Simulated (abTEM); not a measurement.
# Diffracted beams against thickness: Ti₃Sn along [001]

Ti₃Sn (space group Pm3̄m, No. 221), with a = 4.165 Å. A parallel beam of 200 keV electrons enters along [001]; the intensities behind ever thicker crystals come from a multislice simulation (abTEM), averaged over 3 snapshots of vibrating atoms. Each diffracted beam stands for itself alone; its equivalents by symmetry are as strong.

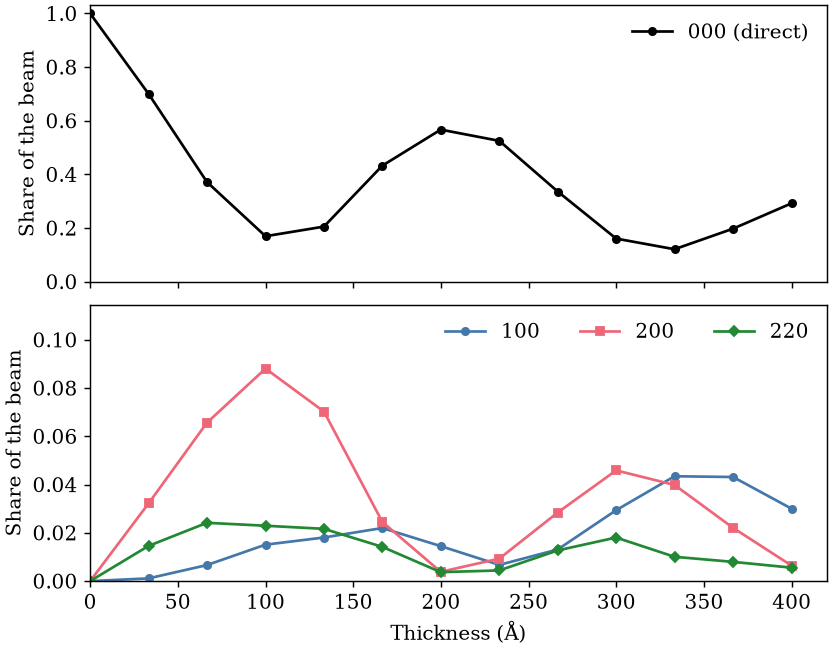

The direct beam falls to 17 % near 100 Å and is back at 57 % near 200 Å. Electrons scatter so strongly that those in the diffracted beams are scattered back again; in thick crystals intensity swings to and fro between the beams. The strongest diffracted beam, 200, reaches 8.8 % at 100 Å. The potential includes the change by bonding. With free atoms instead, the largest difference among the thicknesses shown is on 000 at 400 Å: 32.2 instead of 29.2 %. The run says nothing on whether this crystal structure is the stable one.

Cost of the run (abTEM, diffraction pattern, Ti3Sn): 30 s of wall time on 1 thread of Arm Neoverse N1, shared host.
